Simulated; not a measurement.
**Ag wire along [110], 4 atoms a period: bands by functional and under strain**

What gap, if any, does the Ag wire along [110], 4 atoms a period have, and how does it change with the functional and under strain?

Program: an electronic-structure code. Level of theory: DFT PBE, plane waves, PAW; relaxation of a wire's period, in the first sound run; inputs show where later runs differ. Results are calculated unless marked as measured.

### 1. Starting point

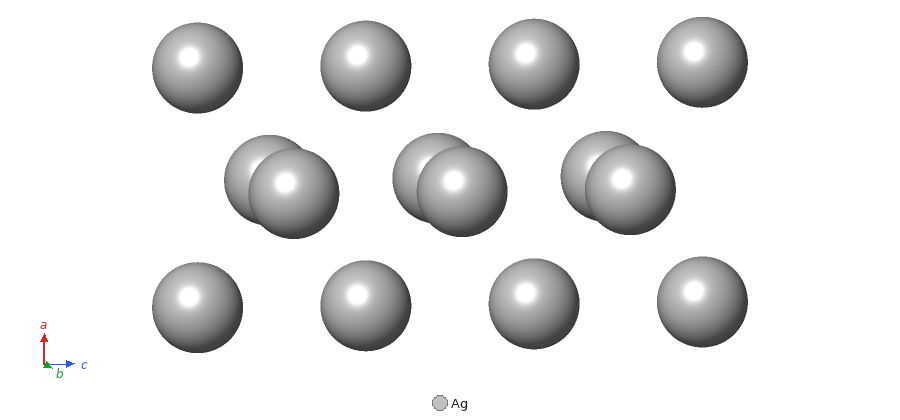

The cell as given, from the side, with the c axis across the page (silver light grey). 1×1×3 cells are drawn. Some periodic images of atoms are drawn too.

The cell holds 4 atoms: 4 Ag. Cell: a = 10.950 Å, b = 9.734 Å, c = 2.934 Å, α = 90.0°, β = 90.0°, γ = 90.0°. Vacuum lies along a and b. The structure's axis is c.

Coordinates:

```cif
data_structure
_symmetry_space_group_name_H-M 'P 1'
_symmetry_Int_Tables_number 1
_cell_length_a 10.9500
_cell_length_b 9.7340
_cell_length_c 2.9345
_cell_angle_alpha 90.000
_cell_angle_beta 90.000
_cell_angle_gamma 90.000
_cell_volume 312.78
loop_
_atom_site_label
_atom_site_type_symbol
_atom_site_fract_x
_atom_site_fract_y
_atom_site_fract_z
_atom_site_occupancy
Ag1 Ag 0.31050 0.50003 0.00000 1
Ag2 Ag 0.68950 0.50003 0.00000 1
Ag3 Ag 0.50000 0.34929 0.50000 1
Ag4 Ag 0.50000 0.65076 0.50000 1
```

### 2. Relaxation of atoms and period

Band widths follow the bond lengths, so the wire is relaxed first. The atoms and the third cell vector are free; the box across stays fixed as vacuum. A Fermi-Dirac smearing is set since the result may be a metal. The pressure printed is a third of the stress's trace over the whole box, vacuum included; only the stress along the axis is relaxed.

input.yaml reads:

```yaml
crystal:
  lattice:
    - [10.95, 0.0, 0.0]
    - [0.0, 9.734, 0.0]
    - [0.0, 0.0, 2.9344931419]
  atoms:
    - { symbol: Ag, position: [0.310502283, 0.500025331, 0.0] }
    - { symbol: Ag, position: [0.689497717, 0.500025331, 0.0] }
    - { symbol: Ag, position: [0.5, 0.349291144, 0.5] }
    - { symbol: Ag, position: [0.5, 0.650759517, 0.5] }
kpoints:
  mp_grid: { grid: [1, 1, 28] }
scf:
  occupations: { method: fermi_dirac, width: 0.05 }
hamiltonian:
  xc: pbe
relax:
  cell: { fix: [a, b, alpha, beta, gamma] }
  max_steps: 60
```

Launch:

```
dft run input.yaml --threads 8 --pin off --max-ram 16384MiB --backend cpu --events-out ev --progress --plain --runs-dir out
```

Numbers of over 12 decimals in the logs are rounded to 6 here.

Output:

```text
Engine: dft, aarch64-unknown-linux-gnu
Pseudopotentials: kind: paw
Pseudopotential: Ag, paw, valence charge 19, recommended cutoff 420 eV (normal), Ag.paw
Functional definition: PBE
  parameter kappa = 0.804
  parameter beta = 0.066725
  exchange = pbe_x(kappa = kappa, mu = beta*pi^2/3)
  correlation = pbe_c(beta = beta)
Crystal: 4 atoms, lattice volume = 312.780 Å³
Basis set: ecut = 420 eV, 6097 PW (Γ), exchange–correlation on 150×144×40 points (8 copies of the dense FFT grid, shifted against one another)
Bands: 46, of which v1, the nominal top of the filled ones, is band 38 counted from 1 (37 counted from 0)
Symmetry: 8 space group operations
Space group: Pmmm (ITA 47), of the structure as read, at distance tolerance 6.8e-5 Å
k-points: 15 of 28
Non-local potential: Ag, projectors of the file, l = 0: 3, l = 1: 2, l = 2: 2, l = 3: 1
PAW form: soft (Blöchl's): semilocal exchange-correlation on the pseudo side does not see the compensation charge
PAW one-centre angular grid: Ag, 590 points (default); XC on 64 Gauss nodes
Initial density: superposition of atomic densities (neutral atoms: chi_scale 0, normalization atom), corrected by the library's trained network
Initial wavefunctions: pseudopotential atomic-orbital guess
Functional: x = pbe(κ = 0.804, μ = 0.219515), c = pbe(β = 0.066725)
SCF iter   1: F=—  HF=-30359.310887 eV  |F-HF|=—  |Δ(HF+E_count)|=         —  Δρ=1.14e-3  dr2=1.00e-2  ethr=1.77e-3  ⟨swp⟩=7.1  Hψ=2812  notcnv=0  defer=7
preconditioner: auto → LDOS  [insulator: Δε(μ)=0.209 eV  Ē_g=7.326 eV  σ=0.050 eV  W_gap=0.61  n_scr=42 (ndim 8)  ℏωp=13.9 eV  f_vac=0.653  D(μ)=1.16/eV (n_scr^D=4)  ε∞_Penn≈4.6  β→1.0]
SCF iter   2: F=—  HF=-30359.315313 eV  |F-HF|=—  |Δ(HF+E_count)|=   4.43e-3  Δρ=1.29e-3  dr2=8.31e-3  ethr=1.32e-5  ⟨swp⟩=2.5  Hψ=1544  notcnv=0  defer=30
SCF iter   3: F=—  HF=-30359.313452 eV  |F-HF|=—  |Δ(HF+E_count)|=   1.86e-3  Δρ=5.77e-4  dr2=1.25e-3  ethr=1.09e-5  ⟨swp⟩=2.0  Hψ=1044  notcnv=0  defer=30
SCF iter   4: F=—  HF=-30359.313223 eV  |F-HF|=—  |Δ(HF+E_count)|=   2.30e-4  Δρ=9.78e-5  dr2=7.76e-5  ethr=1.65e-6  ⟨swp⟩=2.0  Hψ=988  notcnv=0  defer=30
SCF iter   5: F=—  HF=-30359.313100 eV  |F-HF|=—  |Δ(HF+E_count)|=   1.23e-4  Δρ=5.22e-5  dr2=8.48e-6  ethr=1.02e-7  ⟨swp⟩=2.0  Hψ=994  notcnv=0  defer=30
SCF iter   6: F=—  HF=-30359.313099 eV  |F-HF|=—  |Δ(HF+E_count)|=   1.05e-6  Δρ=1.02e-5  dr2=5.03e-7  ethr=1.12e-8  ⟨swp⟩=2.0  Hψ=1037  notcnv=0  defer=30
SCF iter   7: F=-30359.313099 eV  HF=-30359.313099 eV  |F-HF|=4.20e-8  |Δ(HF+E_count)|=   2.58e-7  Δρ=3.00e-6  dr2=2.80e-8  ethr=1.32e-10  ⟨swp⟩=5.0  Hψ=2424  notcnv=0
SCF 1 converged in 7 iterations: F = -30359.313099 eV  dr2 = 2.80e-8
  greatest PAW one-centre occupation: 1.000 electrons in one spin orbital (limit 2), on the Ag atom at site 3 (counted from 0), in its partial waves of l = 0
relax step   1: F+E_penalty+E_count = -30359.31309897 eV  Δ(F+E_penalty+E_count) = +0.000e0 eV  max|allowed force component| = 5.037e-1 eV/Å  Δτ_max = 0.0000 Å  P = -1.069 GPa  Ω = 312.780 Å³  fix = [a, b, alpha, beta, gamma]  reactions: a -0.946, b -0.269 GPa  (7 SCF iters, dr2 threshold 1.00e-7 eV, accepted)
Crystal: 4 atoms, lattice volume = 301.960 Å³
Basis set: ecut = 420 eV, 5881 PW (Γ), exchange–correlation on 150×144×40 points (8 copies of the dense FFT grid, shifted against one another)
Initial density: handed on by an earlier stage of this run
Initial wavefunctions: those handed on with the density
iter 1 solved again at ethr=6.26e-5 eV; its pass at ethr=3.10e-3 eV (dr2=4.75e-2 eV) is discarded
SCF iter   1: F=—  HF=-30359.459815 eV  |F-HF|=—  |Δ(HF+E_count)|=         —  Δρ=3.84e-3  dr2=4.83e-2  ethr=6.26e-5  ⟨swp⟩=2.5  Hψ=3459  notcnv=0
preconditioner: auto → LDOS  [insulator: Δε(μ)=0.292 eV  Ē_g=7.578 eV  σ=0.050 eV  W_gap=0.61  n_scr=40 (ndim 8)  ℏωp=14.2 eV  f_vac=0.664  D(μ)=1.02/eV (n_scr^D=4)  ε∞_Penn≈4.5  β→1.0]
SCF iter   2: F=—  HF=-30359.472026 eV  |F-HF|=—  |Δ(HF+E_count)|=   1.22e-2  Δρ=5.55e-3  dr2=8.34e-2  ethr=6.26e-5  ⟨swp⟩=2.9  Hψ=1418  notcnv=0
SCF iter   3: F=—  HF=-30359.447646 eV  |F-HF|=—  |Δ(HF+E_count)|=   2.44e-2  Δρ=9.46e-4  dr2=2.26e-3  ethr=6.26e-5  ⟨swp⟩=2.1  Hψ=1295  notcnv=0  defer=21
SCF iter   4: F=—  HF=-30359.447111 eV  |F-HF|=—  |Δ(HF+E_count)|=   5.36e-4  Δρ=1.75e-4  dr2=8.70e-5  ethr=2.97e-6  ⟨swp⟩=2.1  Hψ=1089  notcnv=0  defer=22
SCF iter   5: F=—  HF=-30359.447036 eV  |F-HF|=—  |Δ(HF+E_count)|=   7.41e-5  Δρ=3.68e-5  dr2=2.96e-6  ethr=1.14e-7  ⟨swp⟩=2.1  Hψ=1243  notcnv=0  defer=22
SCF iter   6: F=—  HF=-30359.447038 eV  |F-HF|=—  |Δ(HF+E_count)|=   1.48e-6  Δρ=1.76e-5  dr2=1.15e-6  ethr=5.26e-10  ⟨swp⟩=5.0  Hψ=2553  notcnv=0
SCF iter   7: F=-30359.447038 eV  HF=-30359.447038 eV  |F-HF|=6.82e-9  |Δ(HF+E_count)|=   1.88e-7  Δρ=4.35e-6  dr2=3.35e-8  ethr=5.26e-10  ⟨swp⟩=3.0  Hψ=2529  notcnv=0
SCF 2 converged in 7 iterations: F = -30359.447038 eV  dr2 = 3.35e-8
relax step   2: F+E_penalty+E_count = -30359.44703776 eV  Δ(F+E_penalty+E_count) = -1.339e-1 eV  max|allowed force component| = 2.798e-1 eV/Å  Δτ_max = 0.1534 Å  P = +0.331 GPa  Ω = 301.960 Å³  energy of the carried Pulay correction = +1.118e-3 eV  fix = [a, b, alpha, beta, gamma]  reactions: a +0.495, b +0.595 GPa  (7 SCF iters, dr2 threshold 4.00e-7 eV, accepted)
Crystal: 4 atoms, lattice volume = 299.795 Å³
Basis set: ecut = 420 eV, 5857 PW (Γ), exchange–correlation on 150×144×40 points (8 copies of the dense FFT grid, shifted against one another)
iter 1 solved again at ethr=5.57e-6 eV; its pass at ethr=3.10e-3 eV (dr2=4.23e-3 eV) is discarded
SCF iter   1: F=—  HF=-30359.468792 eV  |F-HF|=—  |Δ(HF+E_count)|=         —  Δρ=1.20e-3  dr2=4.39e-3  ethr=5.57e-6  ⟨swp⟩=2.0  Hψ=3422  notcnv=0
preconditioner: auto → LDOS  [insulator: Δε(μ)=0.225 eV  Ē_g=7.619 eV  σ=0.050 eV  W_gap=0.51  n_scr=40 (ndim 8)  ℏωp=14.2 eV  f_vac=0.659  D(μ)=0.85/eV (n_scr^D=4)  ε∞_Penn≈4.5  β→1.0]
SCF iter   2: F=—  HF=-30359.469780 eV  |F-HF|=—  |Δ(HF+E_count)|=   9.87e-4  Δρ=1.40e-3  dr2=7.38e-3  ethr=5.57e-6  ⟨swp⟩=2.0  Hψ=1348  notcnv=0
SCF iter   3: F=—  HF=-30359.467697 eV  |F-HF|=—  |Δ(HF+E_count)|=   2.08e-3  Δρ=1.87e-4  dr2=8.75e-5  ethr=5.57e-6  ⟨swp⟩=2.1  Hψ=1134  notcnv=0
SCF iter   4: F=—  HF=-30359.467637 eV  |F-HF|=—  |Δ(HF+E_count)|=   6.01e-5  Δρ=7.63e-5  dr2=1.72e-5  ethr=1.15e-7  ⟨swp⟩=2.0  Hψ=1020  notcnv=0
SCF iter   5: F=-30359.467636 eV  HF=-30359.467636 eV  |F-HF|=1.34e-7  |Δ(HF+E_count)|=   1.11e-6  Δρ=9.45e-6  dr2=2.76e-7  ethr=5.26e-10  ⟨swp⟩=3.7  Hψ=2905  notcnv=0
SCF 3 converged in 5 iterations: F = -30359.467636 eV  dr2 = 2.76e-7
relax step   3: F+E_penalty+E_count = -30359.46763621 eV  Δ(F+E_penalty+E_count) = -2.060e-2 eV  max|allowed force component| = 1.987e-2 eV/Å  Δτ_max = 0.0617 Å  P = +0.056 GPa  Ω = 299.795 Å³  energy of the carried Pulay correction = +1.349e-3 eV  fix = [a, b, alpha, beta, gamma]  reactions: a +0.071, b +0.203 GPa  (5 SCF iters, dr2 threshold 4.00e-7 eV, accepted)
[...]
relax step   4: F+E_penalty+E_count = -30359.46863637 eV  Δ(F+E_penalty+E_count) = -1.000e-3 eV  max|allowed force component| = 9.038e-3 eV/Å  Δτ_max = 0.0191 Å  P = +0.107 GPa  Ω = 298.813 Å³  energy of the carried Pulay correction = +1.455e-3 eV  fix = [a, b, alpha, beta, gamma]  reactions: a +0.094, b +0.189 GPa  (7 SCF iters, dr2 threshold 2.84e-8 eV, accepted)
Initial wavefunctions: pseudopotential atomic-orbital guess (no wavefunctions were taken with the density)
iter 1 solved again at ethr=4.58e-7 eV; its pass at ethr=3.10e-3 eV (dr2=3.48e-4 eV) is discarded
SCF iter   1: F=—  HF=-30359.467043 eV  |F-HF|=—  |Δ(HF+E_count)|=         —  Δρ=8.15e-5  dr2=3.13e-6  ethr=4.58e-7  ⟨swp⟩=3.1  Hψ=4637  notcnv=0
preconditioner: auto → LDOS  [insulator: Δε(μ)=0.232 eV  Ē_g=7.644 eV  σ=0.050 eV  W_gap=0.51  n_scr=40 (ndim 8)  ℏωp=14.2 eV  f_vac=0.659  D(μ)=0.85/eV (n_scr^D=4)  ε∞_Penn≈4.5  β→1.0]
SCF iter   2: F=—  HF=-30359.467000 eV  |F-HF|=—  |Δ(HF+E_count)|=   4.31e-5  Δρ=3.85e-5  dr2=3.16e-6  ethr=4.12e-9  ⟨swp⟩=2.1  Hψ=1263  notcnv=0
SCF iter   3: F=—  HF=-30359.466999 eV  |F-HF|=—  |Δ(HF+E_count)|=   7.56e-7  Δρ=1.93e-5  dr2=9.29e-7  ethr=4.12e-9  ⟨swp⟩=2.0  Hψ=1260  notcnv=0
SCF iter   4: F=—  HF=-30359.466999 eV  |F-HF|=—  |Δ(HF+E_count)|=   2.26e-7  Δρ=5.72e-6  dr2=7.96e-8  ethr=1.22e-9  ⟨swp⟩=2.0  Hψ=992  notcnv=0
SCF iter   5: F=—  HF=-30359.466999 eV  |F-HF|=—  |Δ(HF+E_count)|=   2.00e-8  Δρ=1.22e-6  dr2=3.85e-9  ethr=1.05e-10  ⟨swp⟩=2.0  Hψ=1019  notcnv=0
SCF iter   6: F=—  HF=-30359.466999 eV  |F-HF|=—  |Δ(HF+E_count)|=   1.11e-9  Δρ=2.01e-7  dr2=1.02e-10  ethr=5.07e-12  ⟨swp⟩=2.0  Hψ=1233  notcnv=0
SCF iter   7: F=-30359.466999 eV  HF=-30359.466999 eV  |F-HF|=1.46e-11  |Δ(HF+E_count)|=  1.82e-11  Δρ=2.85e-8  dr2=1.37e-12  ethr=1.00e-12  ⟨swp⟩=5.0  Hψ=2445  notcnv=0
SCF 5 converged in 7 iterations: F = -30359.466999 eV  dr2 = 1.37e-12
relax step   5: F+E_penalty+E_count = -30359.46699922 eV  Δ(F+E_penalty+E_count) = +1.637e-3 eV  max|allowed force component| = 9.092e-3 eV/Å  Δτ_max = 0.0000 Å  P = +0.108 GPa  Ω = 298.813 Å³  fix = [a, b, alpha, beta, gamma]  reactions: a +0.096, b +0.190 GPa  stress off target by 3.99e-2 GPa on what of the cell is left free  SCF on the basis re-selected at this cell (its energy is not comparable with the rows above)  (7 SCF iters)
basis re-selected at this cell: Δ(F+E_penalty+E_count) = +1.637e-3 eV, ΔP = +0.001 GPa vs the last step (what re-selecting the basis moved, of the pressure what is left beyond the Pulay correction that the steps carried, after the strain that the cell walked since its last selection, with what the two solves' SCF thresholds leave and, on support functions, any second-order correction that the steps lacked; it is no m [...]
SCF converged after 7 iterations
Free energy (F): -30359.466999 eV
Harris-Foulkes:  -30359.466999 eV  (|F-HF|=1.46e-11)
Internal energy: -30359.460331 eV  (E = F + TS)
E sigma→0 (E₀):  -30359.463665 eV
Entropy (-TS):   -0.006669 eV (-1.667 meV/atom)
Fermi energy:    0.687987 eV
--- Per-component energies (eV) ---
  E_band       = -2163.032512
  E_kinetic    = 2110.944142
  E_local      = -34912.986335  (includes V_loc(G=0)·N_el)
  E_nonlocal   = 323.360238
  E_hartree    = 16451.712794
  E_xc         = -735.242650
  E_vxc        = -933.375802  (∫ρ·V_xc dr)
  E_paw        = -15612.687310  (= ΣΔE_a)
  E_vpaw       = -1654.401616  (= ΣTr[D̂ρ^β])
  E_aug_tail   = 0.001236  (compensation charges beyond the density's cutoff)
  E_ewald      = 2015.437552
  E_smearing   = -0.006669  (= −TS)
  E_closure    = -0.000000  (closes the sum)
  Σ components = -30359.466999   (vs F -30359.466999, Δ=0.00e0)
--- Forces (eV/Å), atoms counted from 1 ---
  atom   1  Ag    -0.00142121    -0.00000000     0.00000000
  atom   2  Ag     0.00142121     0.00000000    -0.00000000
  atom   3  Ag     0.00000000    -0.00909214     0.00000000
  atom   4  Ag     0.00000000     0.00909214    -0.00000000
  max |Σ_I F_I| component: 4.34e-19 eV/Å
--- Stress (GPa, compression-positive) ---
        0.095580       0.000000      -0.000000
        0.000000       0.189815       0.000000
       -0.000000       0.000000       0.039943
  P = ⅓ Tr σ = 0.1084 GPa (1.084 kbar)
--- Relaxed structure (4 steps of the walk, 4 accepted, 1 SCFs on fresh bases) ---
  F+E_penalty+E_count = -30359.46699922 eV   max|allowed force component| = 9.092e-3 eV/Å   (the final SCF, on the basis selected at the relaxed cell)
  cell:  # Å, volume = 298.8134 Å³
    - [10.95, 0.0, 0.0]
    - [0.0, 9.734, 0.0]
    - [0.0, 0.0, 2.803462]
  atoms:
    - { symbol: Ag, position: [0.325325, 0.500025, 0.0] }
    - { symbol: Ag, position: [0.674675, 0.500025, 0.0] }
    - { symbol: Ag, position: [0.5, 0.340590, 0.500000] }
    - { symbol: Ag, position: [0.5, 0.659461, 0.500000] }
```

Run time: 7 s. Hardware: 8 threads of Arm Neoverse V2, shared host; peak memory 0.91 GiB.

The steps of the relaxation:

```tsv
step	energy less that of the first step (eV)	largest force component (eV/Å)	pressure (GPa)	volume (Å³)
1	0.0000	0.5037	-1.07	312.78
2	-0.1339	0.2798	0.33	301.96
3	-0.1545	0.0199	0.06	299.80
4	-0.1555	0.0090	0.11	298.81
5*	-0.1539	0.0091	0.11	298.81
```

Relaxation steps marked * repeat the geometry before them on a plane-wave basis chosen anew for their cell, so energy and pressure can jump there.

The run keeps the 8 symmetry operations that it works with, so distortions that break them were not tested.

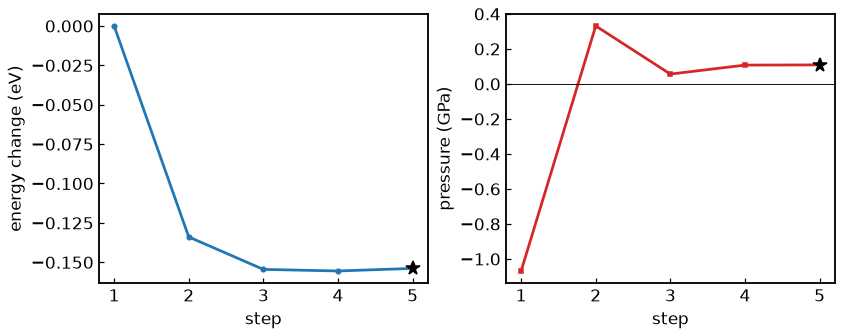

Energy and pressure along the relaxation. Stars mark steps on a basis chosen anew.

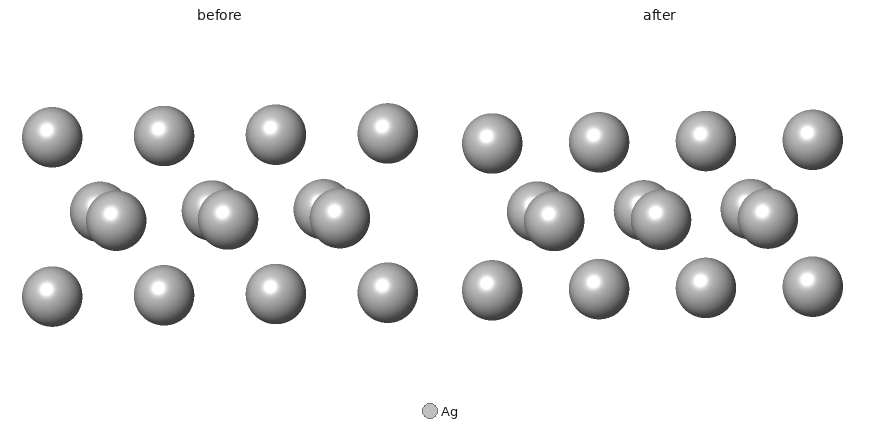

Before and after, at one scale.

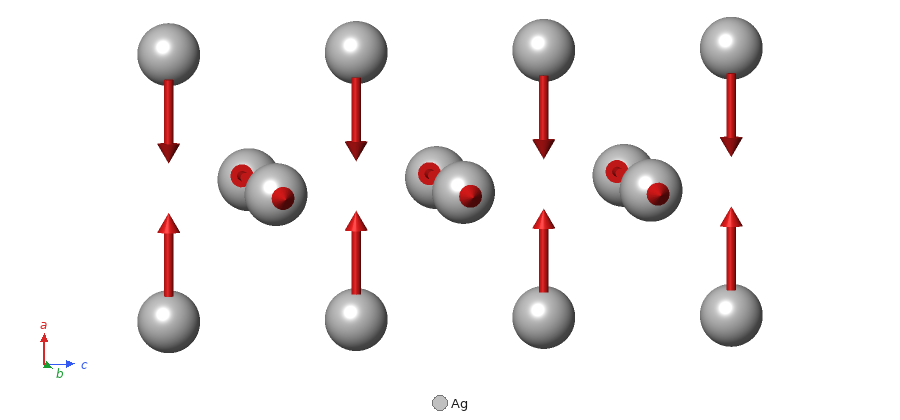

Displacements in the relaxation, exaggerated, measured against the changing cell; the longest in the cell stands for 0.16 Å. 1×1×3 cells are drawn. Some periodic images of atoms are drawn too.

```tsv
cell as run	before	after	change
c (Å)	2.934	2.803	-4.5 %
```

The atoms that moved most (Å, along periodic axes as changes of fractional coordinates times the final cell, across vacuum about the mean position):

```tsv
atom	dx	dy	dz	length
Ag1	0.162	0.000	0.000	0.162
Ag2	-0.162	0.000	0.000	0.162
Ag4	0.000	0.085	0.000	0.085
Ag3	0.000	-0.085	0.000	0.085
```

Final coordinates:

```xyz
4
Lattice="10.9500 0.0000 0.0000 0.0000 9.7340 0.0000 0.0000 0.0000 2.8035" Properties=species:S:1:pos:R:3
Ag    3.5623    4.8672    0.0000
Ag    7.3877    4.8672    0.0000
Ag    5.4750    3.3153    1.4017
Ag    5.4750    6.4192    1.4017
```

This step gave:

| Property | Result |
| --- | --- |
| energy at zero smearing | -30359.4637 eV |
| cell length along the wire | 2.803 Å |

The cell's length comes to 2.803 Å with spin left out.

(Continued in part 2 of 3.)

[Logs are printed without paths, hosts, clocks, repeated set-up lines and the standing remarks that a program may print on its own settings, such as how far it seeks lower states.]

[Hosts, paths, dates, database ids (printed as entryN), source tags and the programs' standing remarks are cut or masked in the printed files.]
